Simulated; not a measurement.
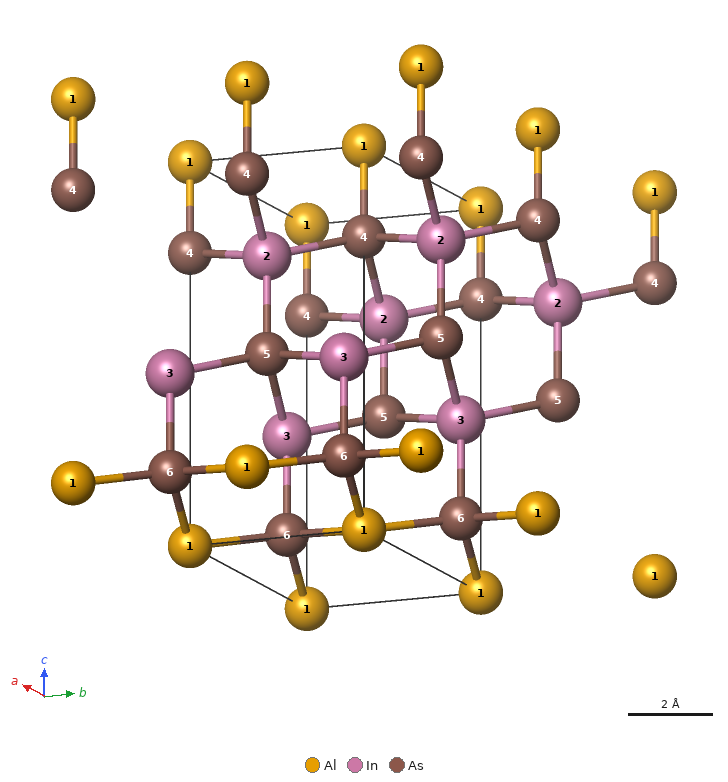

Figure 1. The input geometry (ball-and-stick view of the cell of the calculation, repeated 2 × 2 × 1, seen at an oblique angle; atoms are numbered from 1 in the order of the input). An atom can appear more than once, as a periodic image.

# Run report: AlIn$_{2}$As$_{3}$, single-point calculation

The run: single-point calculation of AlIn$_{2}$As$_{3}$ (P3m1, 6 atoms in the cell). Method and program: DFT, PBE, plane waves, PAW, no spin polarisation.

The structure was made by a generator, so it may or may not be a known phase. Figures and captions count atoms from 1; the log counts them from 0 in places.

Input file:
```yaml
crystal:
  lattice:
    - [4.2628176885, -2.89e-08, 0.0]
    - [-2.1314088193, 3.6917084244, 0.0]
    - [0.0, 0.0, 10.462521]
  atoms:
    - { symbol: Al, position: [0.0, 0.0, 0.000129] }
    - { symbol: In, position: [0.3333333333, 0.6666666667, 0.672363] }
    - { symbol: In, position: [0.6666666667, 0.3333333333, 0.326249] }
    - { symbol: As, position: [0.0, 0.0, 0.763704] }
    - { symbol: As, position: [0.3333333333, 0.6666666667, 0.41785] }
    - { symbol: As, position: [0.6666666667, 0.3333333333, 0.069706] }
basis:
  ecutwfc: 420
kpoints:
  mp_grid: { grid: [12, 12, 4] }
hamiltonian:
  xc: pbe
scf:
  occupations: { method: tetrahedron_uncorrected }
output:
  forces: true
  eigenvalues: true
  stress: true
```

Run on 4 threads of Arm Neoverse N1, 24 GiB of memory available, shared host.

Command:
```bash
dft run input.yaml --threads 4 --pin off --max-ram 8192MiB --backend cpu --events-out ev --progress --plain --runs-dir out
```

The program's output:
```
Engine: dft, aarch64-unknown-linux-gnu
Pseudopotentials: kind: paw
Pseudopotential: Al, paw, valence charge 3, recommended cutoff 420 eV (normal), Al.paw
Pseudopotential: In, paw, valence charge 13, recommended cutoff 420 eV (normal), In.paw
Pseudopotential: As, paw, valence charge 15, recommended cutoff 420 eV (normal), As.paw
Functional definition: PBE
  parameter kappa = 0.804
  parameter beta = 0.06672455060314922
  exchange = pbe_x(kappa = kappa, mu = beta*pi^2/3)
  correlation = pbe_c(beta = beta)
Crystal: 6 atoms, lattice volume = 164.650 Å³
Basis set: ecut = 420 eV, 3197 PW (Γ), exchange–correlation on 60×60×144 points (8 copies of the dense FFT grid, shifted against one another)
Bands: 45, of which v1, the nominal top of the filled ones, is band 37 counted from 1 (36 counted from 0)
Symmetry: 6 space group operations
Space group: P3m1 (ITA 156), of the structure as read, at distance tolerance 5.5e-5 Å
k-points: 69 of 576 (time reversal used)
Non-local potential: Al, projectors of the file, l = 0: 2, l = 1: 2, l = 2: 1
Non-local potential: In, projectors of the file, l = 0: 2, l = 1: 2, l = 2: 2, l = 3: 2
Non-local potential: As, projectors of the file, l = 0: 2, l = 1: 2, l = 2: 3, l = 3: 1
PAW form: soft (Blöchl's): semilocal exchange-correlation on the pseudo side does not see the compensation charge
PAW one-centre angular grid: Al, 110 points (default); XC on 64 Gauss nodes
PAW one-centre angular grid: In, 590 points (default); XC on 64 Gauss nodes
PAW one-centre angular grid: As, 590 points (default); XC on 64 Gauss nodes
Initial density: superposition of atomic densities (neutral atoms: chi_scale 0, normalization atom), corrected by the library's trained network
Initial wavefunctions: pseudopotential atomic-orbital guess
Functional: x = pbe(κ = 0.804, μ = 0.2195149727645171), c = pbe(β = 0.06672455060314922)
SCF iter   1: F=—  HF=-26303.411109 eV  |F-HF|=—  |Δ(HF+E_count)|=         —  Δρ=2.43e-3  dr2=3.61e-2  ethr=1.77e-3  ⟨swp⟩=7.0  Hψ=12504  notcnv=0
preconditioner: auto → Resta (q_TF=auto, 2.388 Å⁻¹)  ε∞=3.3  [insulator: Δε(μ)=0.027 eV  Ē_g=12.683 eV  n_scr=36 (ndim 8)  ℏωp=19.2 eV  f_vac=0.079  ε∞_Penn≈3.3]
SCF iter   2: F=—  HF=-26303.400606 eV  |F-HF|=—  |Δ(HF+E_count)|=   1.05e-2  Δρ=1.19e-3  dr2=4.33e-3  ethr=4.88e-5  ⟨swp⟩=3.8  Hψ=5656  notcnv=0  defer=200
SCF iter   3: F=—  HF=-26303.399795 eV  |F-HF|=—  |Δ(HF+E_count)|=   8.12e-4  Δρ=4.54e-4  dr2=8.01e-4  ethr=5.85e-6  ⟨swp⟩=2.2  Hψ=3938  notcnv=0  defer=200
SCF iter   4: F=—  HF=-26303.399823 eV  |F-HF|=—  |Δ(HF+E_count)|=   2.79e-5  Δρ=1.79e-4  dr2=8.51e-5  ethr=1.08e-6  ⟨swp⟩=2.7  Hψ=5581  notcnv=0  defer=200
SCF iter   5: F=—  HF=-26303.399846 eV  |F-HF|=—  |Δ(HF+E_count)|=   2.28e-5  Δρ=6.77e-5  dr2=1.45e-5  ethr=1.15e-7  ⟨swp⟩=3.0  Hψ=5716  notcnv=0  defer=200
SCF iter   6: F=—  HF=-26303.399858 eV  |F-HF|=—  |Δ(HF+E_count)|=   1.27e-5  Δρ=2.40e-5  dr2=1.28e-6  ethr=1.96e-8  ⟨swp⟩=3.0  Hψ=5794  notcnv=0  defer=200
SCF iter   7: F=—  HF=-26303.399861 eV  |F-HF|=—  |Δ(HF+E_count)|=   2.64e-6  Δρ=6.63e-6  dr2=1.05e-7  ethr=1.73e-9  ⟨swp⟩=3.0  Hψ=6142  notcnv=0  defer=200
SCF iter   8: F=-26303.399861 eV  HF=-26303.399861 eV  |F-HF|=6.09e-9  |Δ(HF+E_count)|=   1.66e-7  Δρ=1.91e-6  dr2=7.47e-9  ethr=1.35e-10  ⟨swp⟩=7.2  Hψ=12308  notcnv=0
SCF 1 converged in 8 iterations: F = -26303.399861 eV  dr2 = 7.47e-9
  greatest PAW one-centre occupation: 0.999 electrons in one spin orbital (limit 2), on the As atom at site 4 (counted from 0), in its partial waves of l = 2
```

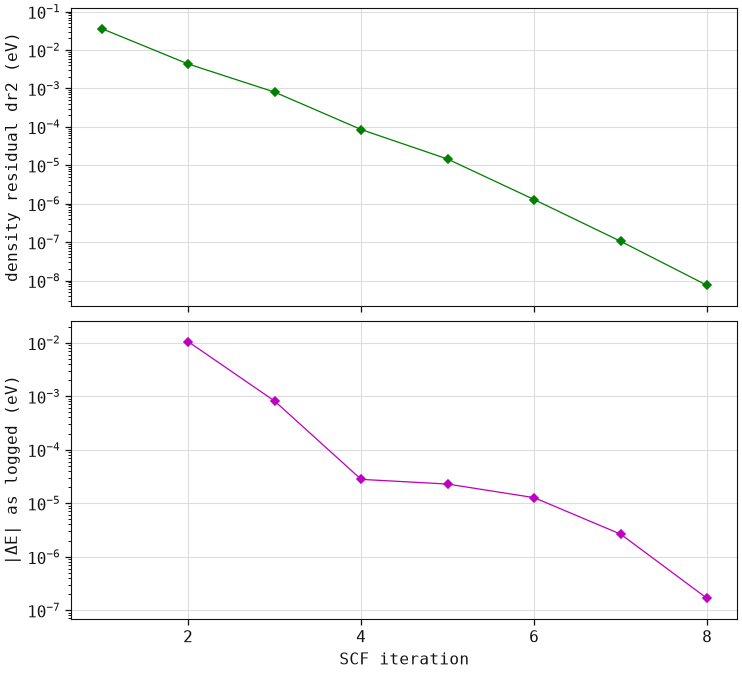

Figure 2. Convergence of the self-consistent field: density residual dr2 and size of the energy change against the SCF iteration. The residual falls at every step.

```
SCF converged after 8 iterations
Free energy (F): -26303.399861 eV
Harris-Foulkes:  -26303.399861 eV  (|F-HF|=6.09e-9)
Internal energy: -26303.399861 eV  (E = F + TS)
E sigma→0 (E₀):  -26303.399861 eV
Fermi energy:    6.869283 eV
--- Per-component energies (eV) ---
  E_band       = -935.768964
  E_kinetic    = 816.295050
  E_local      = -9186.048825  (includes V_loc(G=0)·N_el)
  E_nonlocal   = -1266.887643
  E_hartree    = 4540.533371
  E_xc         = -706.252216
  E_vxc        = -463.136642  (∫ρ·V_xc dr)
  E_paw        = -14284.383705  (= ΣΔE_a)
  E_vpaw       = 82.945945  (= ΣTr[D̂ρ^β])
  E_aug_tail   = 0.000076  (compensation charges beyond the density's cutoff)
  E_ewald      = -6216.655970
  E_smearing   = -0.000000  (= −TS)
  E_closure    = 0.000000  (closes the sum)
  Σ components = -26303.399861   (vs F -26303.399861, Δ=0.00e0)
--- Forces (eV/Å), atoms counted from 1 ---
  atom   1  Al     0.00000000     0.00000000     0.00048974
  atom   2  In     0.00000000     0.00000000     0.00079710
  atom   3  In     0.00000000     0.00000000     0.00244410
  atom   4  As     0.00000000    -0.00000000    -0.00214674
  atom   5  As    -0.00000000    -0.00000000    -0.00155394
  atom   6  As     0.00000000    -0.00000000    -0.00003414
  max |Σ_I F_I| component: 3.88e-6 eV/Å
--- Stress (GPa, compression-positive) ---
       -0.011422       0.000000      -0.000000
        0.000000      -0.011422      -0.000000
       -0.000000      -0.000000      -0.014823
  P = ⅓ Tr σ = -0.0126 GPa (-0.126 kbar)
--- Band table (eV; the first three rows and the last of 69) ---
  k-point 0: bands = ["-28.0922", "-28.0844", "-28.0844", "-28.0755", "-28.0755", "-28.0007", "-27.9951", "-27.9951", "-27.9848", "-27.9848", "-27.9525", "-27.9525", "-27.9374", "-27.9353", "-27.9353", "-7.4727", "-7.4146", "-7.4019", "-7.4019", "-7.3727", "-7.3727", "-7.3002", "-7.3002", "-7.2721", "-7.2721", "-4.7953", "-3.9311", "-3.8898", "2.0824", "2.3885", "5.6882", "5.6882", "6.2907", "6.2907", "6.6455", "6.8693", "6.8693", "6.8878", "7.9766", "8.3228", "10.5990", "10.5990", "10.7231", "11.2706", "11.2706"]
  k-point 1: bands = ["-28.0922", "-28.0844", "-28.0844", "-28.0755", "-28.0755", "-28.0007", "-27.9951", "-27.9951", "-27.9848", "-27.9848", "-27.9525", "-27.9525", "-27.9374", "-27.9353", "-27.9353", "-7.4725", "-7.4149", "-7.4019", "-7.4019", "-7.3727", "-7.3727", "-7.3002", "-7.3002", "-7.2721", "-7.2721", "-4.7318", "-4.2481", "-3.6117", "1.5282", "3.2210", "5.6125", "5.6727", "5.6727", "6.3588", "6.3588", "6.8032", "6.8032", "7.6475", "8.0157", "8.3736", "10.6769", "10.6769", "10.7121", "11.2945", "11.2945"]
  k-point 2: bands = ["-28.0922", "-28.0844", "-28.0844", "-28.0755", "-28.0755", "-28.0007", "-27.9951", "-27.9951", "-27.9848", "-27.9848", "-27.9525", "-27.9525", "-27.9374", "-27.9353", "-27.9353", "-7.4723", "-7.4152", "-7.4020", "-7.4020", "-7.3727", "-7.3727", "-7.3002", "-7.3002", "-7.2721", "-7.2721", "-4.5849", "-4.4944", "-3.4870", "1.2742", "4.1479", "4.6204", "5.6587", "5.6587", "6.4525", "6.4525", "6.7104", "6.7104", "7.8137", "8.2343", "8.4093", "10.7597", "10.7597", "10.7919", "11.3673", "11.3673"]
  k-point 68: bands = ["-28.0918", "-28.0846", "-28.0845", "-28.0752", "-28.0752", "-28.0004", "-27.9952", "-27.9951", "-27.9846", "-27.9845", "-27.9523", "-27.9522", "-27.9371", "-27.9354", "-27.9353", "-7.5288", "-7.5195", "-7.3740", "-7.3538", "-7.3520", "-7.3448", "-7.3058", "-7.3041", "-7.2767", "-7.2745", "-3.3214", "-3.0714", "-2.9308", "1.4364", "1.4667", "1.6287", "3.6409", "3.9160", "4.0027", "4.7435", "4.8377", "4.9096", "9.8971", "10.0958", "10.5419", "10.8898", "10.9054", "11.0063", "12.1441", "12.3598"]
```

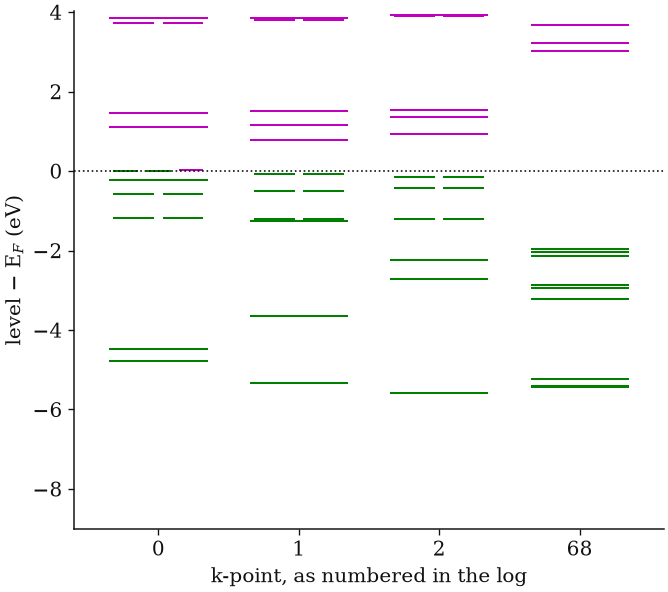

Figure 3. Kohn–Sham levels near the Fermi level (dotted) at the few k-points that the log prints; levels within 0.02 eV of each other stand side by side. Among these points the highest filled and lowest empty levels are 0.02 eV apart, which is the gap on the mesh.

Results in brief:

- outcome: converged
- space group (tolerance 0.01 Å): P3m1 (156)
- electrons treated: 74
- free energy: −26303.3999 eV
- Fermi energy: 6.869 eV
- gap on the k-point mesh: 0.02 eV
- pressure: −0.01 GPa
- largest force (length of the vector): 0.002 eV/Å
- wall time: 22 s (CPU time 85 s)
- peak memory: 0.68 GiB

Notes:

Settings chosen away from the usual ones: scf.occupations.width removed; scf.occupations.method set to tetrahedron_uncorrected (from gaussian).
